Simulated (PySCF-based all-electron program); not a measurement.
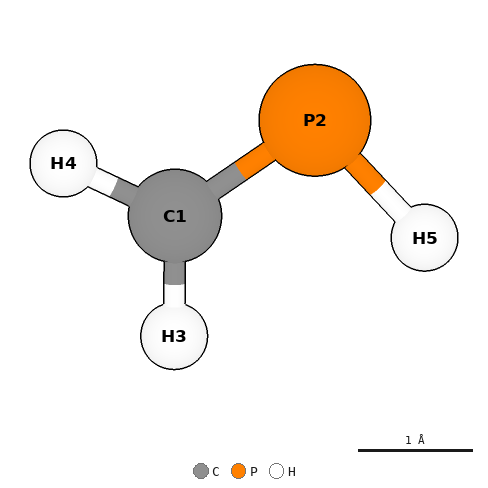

(Drawn from a calculation with PySCF-based all-electron program.)

Geometry: a fixed input geometry, not necessarily a minimum.

Q: What is the geometry at C1?

A: C1 has 3 neighbours (P2 at 1.51, H3 at 1.09, H4 at 1.09 Å); the arrangement is trigonal planar.

Q: What is the geometry at P2?

A: P2 has 2 neighbours (C1 at 1.51, H5 at 1.44 Å); the arrangement is bent.
